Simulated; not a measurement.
# How the conductance of W/GaN/HfC changes with thickness, part 3 of 6

Aim: the conductance of W/GaN/HfC junctions as the barrier thickens. The lower electrode is W bcc(001), the upper one HfC rock salt(001); the barrier is GaN zinc blende(001) (Ga and Ga faces). In the first transport cell, after relaxation, the nearest pair of electrode and barrier is W–Ga at 2.84 Å, at a slant, at the lower face and C–Ga at 2.35 Å, at a slant, at the upper one. All share a net of side 3.17 Å, which strains the lower electrode by +0.0 %, the upper one by -3.6 % and the barrier by -1.5 %, against typed lattice constants near PBE's. The first steps treat the bulk electrodes alone.

PBE DFT, plane waves, PAW files (the session's first sound run).

So far: The starting structure; Layer spacing of the electrode, 2 atoms, electrode W bcc(001); Layer spacing of the electrode, 4 atoms, electrode HfC rock salt(001).

### 4. Relaxation

System of this step: W/GaN/HfC. The cell holds 21 atoms: 4 W, 5 Ga, 4 N, 4 C and 4 Hf. Cell: a = 3.170 Å, b = 3.170 Å, c = 41.494 Å, α = 90.0°, β = 90.0°, γ = 90.0°. Vacuum lies along c.

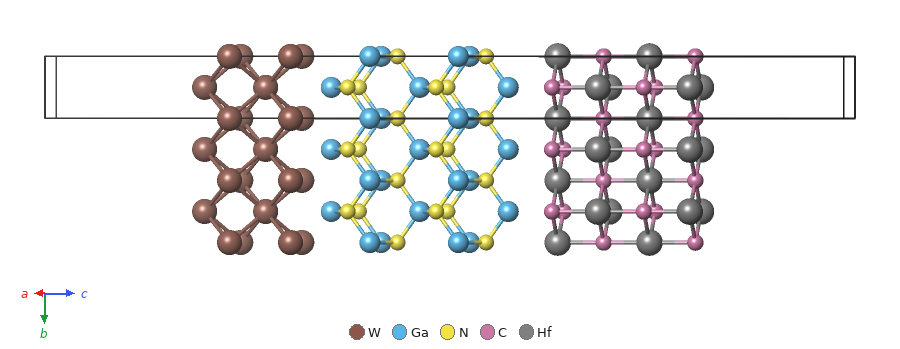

The cell of this step (tungsten brown, gallium blue, nitrogen yellow, carbon pink, hafnium grey). 1×3×1 cells are drawn. Some periodic images of atoms are drawn too.

Tunnelling depends exponentially on distance, so the interfaces are relaxed first. A short slab in vacuum serves: only the barrier and the layers next to it are taken over, and later cells can add or drop layers in the barrier's middle. The dipole correction removes the field that unlike faces would set up across the vacuum.

The input, input.yaml:

```yaml
crystal:
  lattice:
    - [3.17, 0.0, 0.0]
    - [0.0, 3.17, 0.0]
    - [0.0, 0.0, 41.4938321978]
  atoms:
    - { symbol: W, position: [0.5, 0.5, 0.1927997386] }
    - { symbol: W, position: [0.0, 0.0, 0.2309981868] }
    - { symbol: W, position: [0.5, 0.5, 0.269196635] }
    - { symbol: W, position: [0.0, 0.0, 0.3073950832] }
    - { symbol: Ga, position: [0.5, 0.5, 0.351357876] }
    - { symbol: "N", position: [0.0, 0.5, 0.3790539206] }
    - { symbol: Ga, position: [0.0, 0.0, 0.4067499652] }
    - { symbol: "N", position: [0.5, 0.0, 0.4344460098] }
    - { symbol: Ga, position: [0.5, 0.5, 0.4621420543] }
    - { symbol: "N", position: [0.0, 0.5, 0.4898380989] }
    - { symbol: Ga, position: [0.0, 0.0, 0.5175341435] }
    - { symbol: "N", position: [0.5, 0.0, 0.5452301881] }
    - { symbol: Ga, position: [0.5, 0.5, 0.5729262327] }
    - { symbol: C, position: [0.0, 0.5, 0.6348785023] }
    - { symbol: Hf, position: [0.5, 0.0, 0.6348785023] }
    - { symbol: C, position: [0.5, 0.0, 0.6923190887] }
    - { symbol: Hf, position: [0.0, 0.5, 0.6923190887] }
    - { symbol: C, position: [0.0, 0.5, 0.7497596751] }
    - { symbol: Hf, position: [0.5, 0.0, 0.7497596751] }
    - { symbol: C, position: [0.5, 0.0, 0.8072002614] }
    - { symbol: Hf, position: [0.0, 0.5, 0.8072002614] }
kpoints:
  mp_grid: { grid: [8, 8, 1] }
scf:
  occupations: { method: fermi_dirac, width: 0.1 }
  max_iter: 150
hamiltonian:
  xc: pbe
efield:
  axis: 3
  dipole_correction: true
relax:
  f_tol: 0.04
  max_steps: 60
output:
  forces: true
```

The run is started by

```console
dft run input.yaml --threads 4 --pin off --max-ram 10240MiB --backend cpu --events-out ev --progress --plain --runs-dir out
```

Numbers of over 12 decimals in the logs are rounded to 6 here.

Log:

```text
[...]
Crystal: 21 atoms, lattice volume = 416.967 Å³
Basis set: ecut = 420 eV, 8187 PW (Γ), exchange–correlation on 48×48×576 points (8 copies of the dense FFT grid, shifted against one another)
Bands: 157, of which v1, the nominal top of the filled ones, is band 131 counted from 1 (130 counted from 0)
Symmetry: 4 space group operations
[...]
k-points: 25 of 64
[...]
SCF iter   1: F=—  HF=-125882.799239 eV  |F-HF|=—  |Δ(HF+E_count)|=         —  Δρ=6.56e-3  dr2=8.41e0  ethr=1.77e-3  p=0.059 e·Å  D=2.57e-2 V/Å  ΔV_dip=-1.07 eV  dr2_dipole=5.13e0  V_vac-E_F(+/−)=3.35/4.43 eV  ⟨swp⟩=7.4  Hψ=15823  notcnv=0  defer=103
efield: sawtooth ramp at fractional position 0.9500 (placed from the atoms, in the widest stretch of the axis that holds none; the zero of the levels goes with the place), width 0.1000; the density the first Hamiltonian is built on has a dipole p = 0.059 e·Å; the dipole correction subtracts the counter field D = 2.57e-2 V/Å, which shifts the + side's vacuum level by -1.07 eV against the − side's; the planar-averaged density in the ramp window peaks in size at 1.1e-4 e/Å³
[...]
SCF iter   2: F=—  HF=-125882.663820 eV  |F-HF|=—  |Δ(HF+E_count)|=   1.35e-1  Δρ=3.63e-3  dr2=3.89e-1  ethr=1.77e-3  p=0.045 e·Å  D=1.96e-2 V/Å  ΔV_dip=-0.81 eV  dr2_dipole=3.54e-1  V_vac-E_F(+/−)=3.42/4.23 eV  ⟨swp⟩=2.0  Hψ=4856  notcnv=0  defer=192
[...]
SCF iter   7: F=-125882.648577 eV  HF=-125882.648607 eV  |F-HF|=3.07e-5  |Δ(HF+E_count)|=   3.00e-6  Δρ=3.97e-5  dr2=2.57e-5  ethr=1.53e-8  p=0.040 e·Å  D=1.74e-2 V/Å  ΔV_dip=-0.72 eV  dr2_dipole=8.85e-6  V_vac-E_F(+/−)=3.50/4.22 eV  ⟨swp⟩=5.1  Hψ=15429  notcnv=0
WARN: efield: at this solve's end the planar-averaged density reaches 2.19e-5 e/Å³ inside the ramp window [0.9259, 0.0741] (bound 1e-5 e/Å³); by the running means of the window's planes the mean density over a ramp is at most 2.08e-5 e/Å³, which is held to the bound (the quickstart, § The vacuum guard, A window that rings); the window's nearer edge stands 4.93 Å from this solve's nearest atom along the axis. Its work [...]
SCF 1 converged in 7 iterations: F = -125882.648577 eV  dr2 = 2.57e-5
[...]
relax step   1: F+E_penalty+E_count = -125882.64857674 eV  Δ(F+E_penalty+E_count) = +0.000e0 eV  max|allowed force component| = 1.769e0 eV/Å  Δτ_max = 0.0000 Å  (7 SCF iters, dr2 threshold 4.00e-5 eV, accepted)
[...]
SCF iter   1: F=—  HF=-125883.040807 eV  |F-HF|=—  |Δ(HF+E_count)|=         —  Δρ=1.05e-2  dr2=2.89e0  ethr=1.10e-3  p=0.040 e·Å  D=1.74e-2 V/Å  ΔV_dip=-0.72 eV  dr2_dipole=1.07e0  V_vac-E_F(+/−)=3.60/4.32 eV  ⟨swp⟩=1.0  Hψ=13067  notcnv=0  defer=135
efield: sawtooth ramp at fractional position 0.9500 (handed on by an earlier solve), width 0.1000; the density the first Hamiltonian is built on has a dipole p = 0.040 e·Å; the dipole correction subtracts the counter field D = 1.74e-2 V/Å, which shifts the + side's vacuum level by -0.72 eV against the − side's; the planar-averaged density in the ramp window peaks in size at 1.6e-5 e/Å³
[...]
SCF iter   2: F=—  HF=-125882.980298 eV  |F-HF|=—  |Δ(HF+E_count)|=   6.05e-2  Δρ=4.64e-3  dr2=3.79e-1  ethr=1.10e-3  p=0.003 e·Å  D=1.26e-3 V/Å  ΔV_dip=-0.05 eV  dr2_dipole=1.46e-1  V_vac-E_F(+/−)=3.92/3.98 eV  ⟨swp⟩=3.2  Hψ=5310  notcnv=0  defer=134
[...]
SCF iter   6: F=-125882.940860 eV  HF=-125882.940869 eV  |F-HF|=8.85e-6  |Δ(HF+E_count)|=   4.58e-5  Δρ=6.35e-5  dr2=2.78e-5  ethr=3.83e-8  p=0.009 e·Å  D=4.06e-3 V/Å  ΔV_dip=-0.17 eV  dr2_dipole=7.68e-6  V_vac-E_F(+/−)=3.96/4.13 eV  ⟨swp⟩=4.0  Hψ=17538  notcnv=0
[...]
SCF 2 converged in 6 iterations: F = -125882.940860 eV  dr2 = 2.78e-5
[...]
relax step   2: F+E_penalty+E_count = -125882.94086000 eV  Δ(F+E_penalty+E_count) = -2.923e-1 eV  max|allowed force component| = 1.828e0 eV/Å  Δτ_max = 0.1948 Å  (6 SCF iters, dr2 threshold 1.00e-4 eV, accepted)
SCF iter   1: F=—  HF=-125883.259689 eV  |F-HF|=—  |Δ(HF+E_count)|=         —  Δρ=1.34e-2  dr2=1.06e1  ethr=3.10e-3  p=0.009 e·Å  D=4.06e-3 V/Å  ΔV_dip=-0.17 eV  dr2_dipole=5.24e0  V_vac-E_F(+/−)=3.91/4.08 eV  ⟨swp⟩=4.7  Hψ=8107  notcnv=0  defer=74
[...]
SCF iter   6: F=-125883.075921 eV  HF=-125883.075947 eV  |F-HF|=2.65e-5  |Δ(HF+E_count)|=   9.92e-6  Δρ=5.09e-5  dr2=3.06e-5  ethr=3.83e-8  p=0.011 e·Å  D=4.80e-3 V/Å  ΔV_dip=-0.20 eV  dr2_dipole=2.05e-6  V_vac-E_F(+/−)=3.90/4.10 eV  ⟨swp⟩=4.1  Hψ=17044  notcnv=0
[...]
SCF 3 converged in 6 iterations: F = -125883.075921 eV  dr2 = 3.06e-5
relax step   3: F+E_penalty+E_count = -125883.07592087 eV  Δ(F+E_penalty+E_count) = -1.351e-1 eV  max|allowed force component| = 3.146e-1 eV/Å  Δτ_max = 0.1845 Å  (6 SCF iters, dr2 threshold 1.00e-4 eV, accepted)
[... from here on, the SCF cycles and remarks between the steps are left out ...]
relax step   4: F+E_penalty+E_count = -125883.09463056 eV  Δ(F+E_penalty+E_count) = -1.871e-2 eV  max|allowed force component| = 1.753e-1 eV/Å  Δτ_max = 0.0750 Å  (7 SCF iters, dr2 threshold 6.19e-6 eV, accepted)
relax step   5: F+E_penalty+E_count = -125883.10108552 eV  Δ(F+E_penalty+E_count) = -6.455e-3 eV  max|allowed force component| = 1.335e-1 eV/Å  Δτ_max = 0.0239 Å  (7 SCF iters, dr2 threshold 1.92e-6 eV, accepted)
relax step   6: F+E_penalty+E_count = -125883.11232379 eV  Δ(F+E_penalty+E_count) = -1.124e-2 eV  max|allowed force component| = 1.205e-1 eV/Å  Δτ_max = 0.0922 Å  (8 SCF iters, dr2 threshold 5.53e-6 eV, accepted)
relax step   7: F+E_penalty+E_count = -125883.13074512 eV  Δ(F+E_penalty+E_count) = -1.842e-2 eV  max|allowed force component| = 1.901e-1 eV/Å  Δτ_max = 0.1619 Å  (8 SCF iters, dr2 threshold 8.43e-6 eV, accepted)
relax step   8: F+E_penalty+E_count = -125883.15268706 eV  Δ(F+E_penalty+E_count) = -2.194e-2 eV  max|allowed force component| = 3.211e-1 eV/Å  Δτ_max = 0.1497 Å  (6 SCF iters, dr2 threshold 2.95e-5 eV, accepted)
relax step   9: F+E_penalty+E_count = -125883.17071296 eV  Δ(F+E_penalty+E_count) = -1.803e-2 eV  max|allowed force component| = 3.794e-1 eV/Å  Δτ_max = 0.1923 Å  (6 SCF iters, dr2 threshold 1.00e-4 eV, accepted)
relax step  10: F+E_penalty+E_count = -125883.15910366 eV  Δ(F+E_penalty+E_count) = +1.161e-2 eV  max|allowed force component| = 3.698e-1 eV/Å  Δτ_max = 0.0958 Å  (6 SCF iters, dr2 threshold 1.00e-4 eV, rejected (line search))
relax step  11: F+E_penalty+E_count = -125883.18059575 eV  Δ(F+E_penalty+E_count) = -9.883e-3 eV  max|allowed force component| = 9.074e-2 eV/Å  Δτ_max = 0.0278 Å  (9 SCF iters, accepted)
SCF iter   1: F=—  HF=-125883.181472 eV  |F-HF|=—  |Δ(HF+E_count)|=         —  Δρ=9.02e-4  dr2=4.33e-3  ethr=1.34e-4  p=0.009 e·Å  D=4.02e-3 V/Å  ΔV_dip=-0.17 eV  dr2_dipole=1.08e-4  V_vac-E_F(+/−)=3.95/4.12 eV  ⟨swp⟩=2.0  Hψ=5303  notcnv=0  defer=225
[...]
SCF iter   7: F=-125883.181219 eV  HF=-125883.181219 eV  |F-HF|=8.44e-10  |Δ(HF+E_count)|=   3.83e-8  Δρ=1.25e-6  dr2=1.23e-8  ethr=3.83e-11  p=0.010 e·Å  D=4.27e-3 V/Å  ΔV_dip=-0.18 eV  dr2_dipole=2.05e-9  V_vac-E_F(+/−)=3.94/4.12 eV  ⟨swp⟩=4.7  Hψ=13353  notcnv=0
SCF 12 converged in 7 iterations: F = -125883.181219 eV  dr2 = 1.23e-8
relax step  12: F+E_penalty+E_count = -125883.18121909 eV  Δ(F+E_penalty+E_count) = -6.233e-4 eV  max|allowed force component| = 2.277e-2 eV/Å  Δτ_max = 0.0096 Å  (7 SCF iters, accepted)
SCF converged after 7 iterations
Free energy (F): -125883.181219 eV
[...]
Internal energy: -125882.934873 eV  (E = F + TS)
E sigma→0 (E₀):  -125883.058046 eV
Entropy (-TS):   -0.246346 eV (-11.731 meV/atom)
Fermi energy:    9.894505 eV
Dipole field:    D = 0.004227 V/Å  (p = 0.009739 e·Å, saw-weighted, corrected)
Work function:   Φ+ = 3.9424 eV   Φ− = 4.1177 eV
Levels:          The Fermi level and band energies are counted from a zero that moves with the ramp; work functions are not
[...]
--- Forces (eV/Å), atoms counted from 1 ---
  atom   1  W      0.00000000     0.00000000     0.00833431
  atom   2  W      0.00000000     0.00000000    -0.00199673
  atom   3  W      0.00000000     0.00000000    -0.00879805
  atom   4  W      0.00000000     0.00000000    -0.00329710
  atom   5  Ga     0.00000000     0.00000000    -0.00719028
  atom   6  N      0.00000000     0.00000000     0.01166037
  atom   7  Ga     0.00000000     0.00000000    -0.00146260
  atom   8  N      0.00000000     0.00000000    -0.00015193
  atom   9  Ga     0.00000000     0.00000000     0.00706900
  atom  10  N      0.00000000     0.00000000     0.00210772
  atom  11  Ga     0.00000000     0.00000000    -0.00409283
  atom  12  N      0.00000000     0.00000000     0.01487396
  atom  13  Ga     0.00000000     0.00000000    -0.01179916
  atom  14  C      0.00000000     0.00000000    -0.00639600
  atom  15  Hf     0.00000000     0.00000000    -0.00929896
  atom  16  C      0.00000000     0.00000000     0.00309744
  atom  17  Hf     0.00000000     0.00000000    -0.00110950
  atom  18  C      0.00000000     0.00000000    -0.00605456
  atom  19  Hf     0.00000000     0.00000000     0.02276889
  atom  20  C      0.00000000     0.00000000     0.01387041
  atom  21  Hf     0.00000000     0.00000000    -0.02211453
  max |Σ_I F_I| component: 1.99e-5 eV/Å
--- Relaxed structure (12 steps of the walk, 11 accepted, 0 SCFs on fresh bases) ---
  F+E_penalty+E_count = -125883.18121909 eV   max|allowed force component| = 2.277e-2 eV/Å
  atoms:
    - { symbol: W, position: [0.5, 0.5, 0.201386] }
    - { symbol: W, position: [0.0, 0.0, 0.234830] }
    - { symbol: W, position: [0.5, 0.5, 0.275328] }
    - { symbol: W, position: [0.0, 0.0, 0.310649] }
    - { symbol: Ga, position: [0.5, 0.5, 0.352509] }
    - { symbol: N, position: [0.0, 0.5, 0.383220] }
    - { symbol: Ga, position: [0.0, 0.0, 0.410102] }
    - { symbol: N, position: [0.5, 0.0, 0.438871] }
    - { symbol: Ga, position: [0.5, 0.5, 0.465778] }
    - { symbol: N, position: [0.0, 0.5, 0.494558] }
    - { symbol: Ga, position: [0.0, 0.0, 0.521478] }
    - { symbol: N, position: [0.5, 0.0, 0.550301] }
    - { symbol: Ga, position: [0.5, 0.5, 0.578151] }
    - { symbol: C, position: [0.0, 0.5, 0.620045] }
    - { symbol: Hf, position: [0.5, 0.0, 0.632660] }
    - { symbol: C, position: [0.5, 0.0, 0.685677] }
    - { symbol: Hf, position: [0.0, 0.5, 0.688098] }
    - { symbol: C, position: [0.0, 0.5, 0.743143] }
    - { symbol: Hf, position: [0.5, 0.0, 0.742659] }
    - { symbol: C, position: [0.5, 0.0, 0.800866] }
    - { symbol: Hf, position: [0.0, 0.5, 0.797676] }
```

Wall time 7.7 min (4 threads of Arm Neoverse V2, shared host); peak memory 2.5 GiB; 30 min of CPU time.

This run has no spin polarisation although its electron count is odd.

The steps of the relaxation:

| step | energy less that of the first step (eV) | largest force component (eV/Å) |
| --- | --- | --- |
| 1 | 0.0000 | 1.7686 |
| 2 | -0.2923 | 1.8279 |
| 3 | -0.4273 | 0.3146 |
| 4 | -0.4461 | 0.1753 |
| 5 | -0.4525 | 0.1335 |
| 6 | -0.4637 | 0.1205 |
| 7 | -0.4822 | 0.1901 |
| 8 | -0.5041 | 0.3211 |
| 9 | -0.5221 | 0.3794 |
| 10 | -0.5105 | 0.3698 |
| 11 | -0.5320 | 0.0907 |
| 12 | -0.5326 | 0.0228 |

Relaxation step 10 was tried and not accepted.

Forces are held to the 4 operations that the run works with; a distortion that breaks them can't arise in this run.

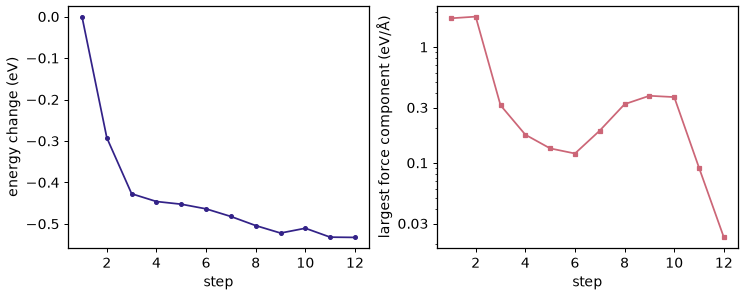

Energy and largest force along the relaxation.

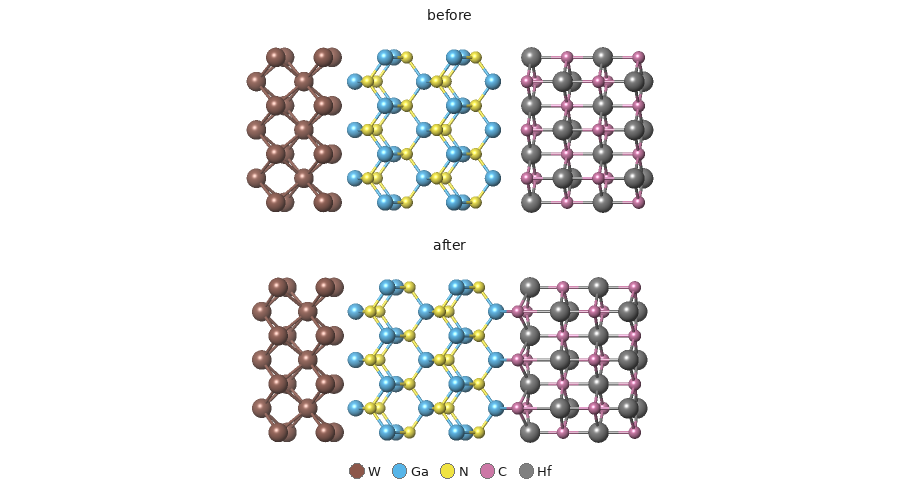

Before and after, at one scale.

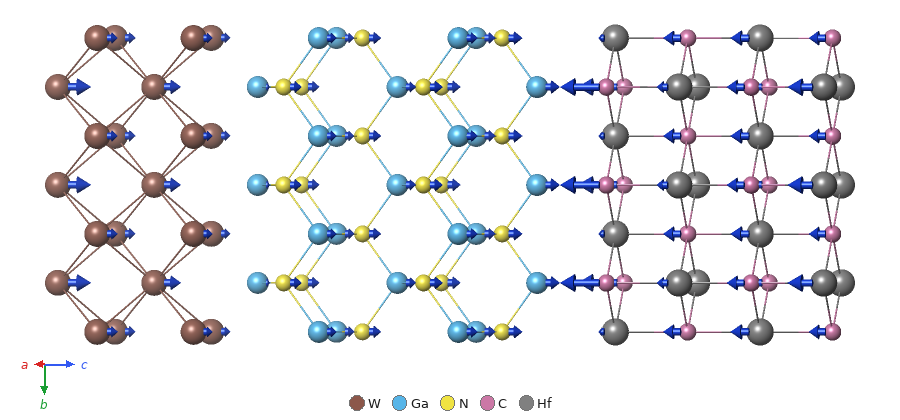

Displacements in the relaxation, exaggerated; the longest in the cell stands for 0.62 Å. 1×3×1 cells are drawn. Some periodic images of atoms are drawn too.

The atoms that moved most (Å):

| atom | dx | dy | dz | length |
| --- | --- | --- | --- | --- |
| C14 | 0.000 | 0.000 | -0.616 | 0.616 |
| Hf21 | 0.000 | 0.000 | -0.395 | 0.395 |
| W1 | 0.000 | 0.000 | 0.356 | 0.356 |
| Hf19 | 0.000 | 0.000 | -0.295 | 0.295 |
| C16 | 0.000 | 0.000 | -0.276 | 0.276 |
| C18 | 0.000 | 0.000 | -0.275 | 0.275 |
| C20 | 0.000 | 0.000 | -0.263 | 0.263 |
| W3 | 0.000 | 0.000 | 0.254 | 0.254 |

This step gave:

```
free energy  : -125883.1812 eV
Fermi energy : 9.895 eV
```

The largest force component on a free atom ends at 0.023 eV/Å. At one or more of this run's solves the program warned of density in the dipole ramp over its bound, where dipole, forces and levels can be off.

[end of part 3 of 6]

[Logs are printed without paths, hosts, clocks, repeated set-up lines and the standing remarks that a program may print on its own settings, such as how far it seeks lower states.]

[Hosts, paths, dates, database ids (printed as entryN), source tags and the programs' standing remarks are cut or masked in the printed files.]
